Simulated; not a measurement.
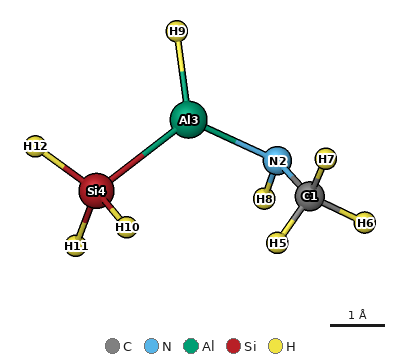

CH8AlNSi (coarse preliminary run), before the relaxation. Style: ball-and-stick. Shown from a free direction.

The start comes from a force field.

These are results of RKS PBE-D4/def2-SVP, not measurements.

Input file:
```yaml
crystal:
  periodic: [false, false, false]
  atoms:
    - {symbol: C, position_ang: [-0.739500, 1.720500, 0.101000]}
    - {symbol: N, position_ang: [-1.208500, 0.640700, 0.924100]}
    - {symbol: Al, position_ang: [0.180000, -0.645600, 1.059300]}
    - {symbol: Si, position_ang: [1.177600, -1.628300, -0.876800]}
    - {symbol: H, position_ang: [-0.522700, 1.414900, -0.953700]}
    - {symbol: H, position_ang: [-1.622700, 2.509300, 0.009700]}
    - {symbol: H, position_ang: [0.106700, 2.289200, 0.551300]}
    - {symbol: H, position_ang: [-1.961500, 0.182000, 0.436800]}
    - {symbol: H, position_ang: [0.796300, -1.020500, 2.550900]}
    - {symbol: H, position_ang: [1.652600, -0.587200, -1.721300]}
    - {symbol: H, position_ang: [0.027400, -2.360100, -1.562900]}
    - {symbol: H, position_ang: [2.191300, -2.570100, -0.484400]}
basis:
  gaussian: {orbitals: def2-SVP}
hamiltonian: {xc: pbe, dispersion: d4}
relax: {f_tol: 0.03, max_steps: 200}
```

Command:
```bash
dft run in.yaml --threads 4 --pin off --events-out ev --progress --plain --max-ram 10444MiB
```

Q: Predict the outcome.

A: The largest move after the best rigid fit is that of H7, 1.87 Å. By element the largest moves are H 1.87 Å, N 0.33 Å, C 0.33 Å, Al 0.26 Å, Si 0.21 Å. Near-neighbour distances that change, for instance: N2–Al3 1.898 → 1.795 Å, Si4–H10 1.422 → 1.511 Å, C1–H6 1.188 → 1.115 Å, Si4–H12 1.438 → 1.509 Å. Bond angles that change, for instance: C1–N2–Al3 108.1° → 130.0°, Al3–N2–H8 105.8° → 118.3°, Si4–Al3–H9 118.8° → 126.8°. Among other motions, groups turn about Al3–Si4 by about 30°. Over 18 accepted moves (22 points after the start) the energy falls by 26.3 kcal/mol. The largest force component goes from 2 to 0.0025 eV/Å. The line search rejected the trial steps at points 11, 15, 18, 21 of the run, counted from 0. The forces were under the threshold at step 19 (counted from 0), but the run went on from there. The run took 24 s on 4 threads of Intel Xeon Platinum 8375C @ 2.90GHz, with other jobs on the host.

Final geometry:

```xyz
12

C    -0.9363    1.6567   -0.1541
N    -0.8843    0.7107    0.9474
Al    0.0051   -0.8414    1.0927
Si    1.3642   -1.5545   -0.8265
H    -1.9632    1.7778   -0.5706
H    -0.5787    2.6724    0.1333
H    -0.2891    1.3108   -0.9867
H    -1.4624    1.0152    1.7387
H    -0.1916   -1.6270    2.4731
H     1.8877   -0.3889   -1.6322
H     0.5667   -2.4141   -1.7800
H     2.5590   -2.3729   -0.4012
```

The end point in the same view:

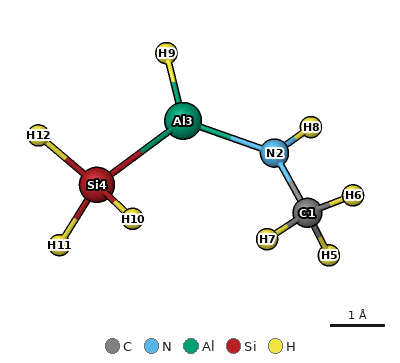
